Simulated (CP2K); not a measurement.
# Formic acid dimer: bond lengths and angles

Formic acid dimer (C₂H₄O₄), its geometry optimised with PBE in CP2K. Hydrogen atoms carry no label.

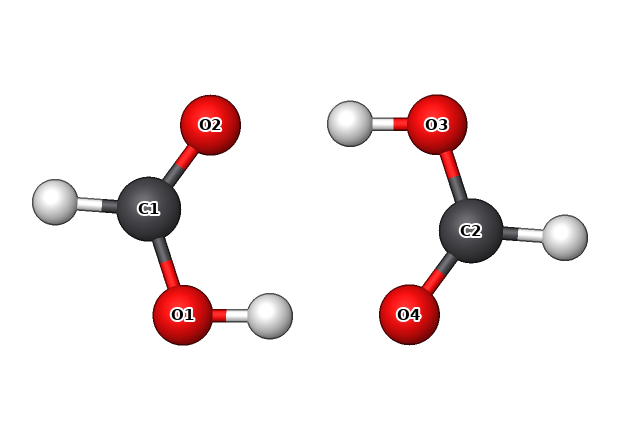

All atoms other than hydrogen lie in one plane, to within 0.01 Å. Among the bonds without hydrogen the shortest is a C–O bond with 1.235 Å, the longest an O–C bond with 1.323 Å.

| bond | length (Å) |
| --- | --- |
| O1–C1 | 1.323 |
| C1–O2 | 1.235 |
| O3–C2 | 1.323 |
| C2–O4 | 1.235 |

| angle | degrees |
| --- | --- |
| O1–C1–O2 | 126.2 |
| O3–C2–O4 | 126.2 |

The run (CP2K, relaxation, PBE, C2H4O4, 10 atoms, basis TZV2P-MOLOPT) took 2.1 min on 2 threads of Arm Neoverse V2, shared host.
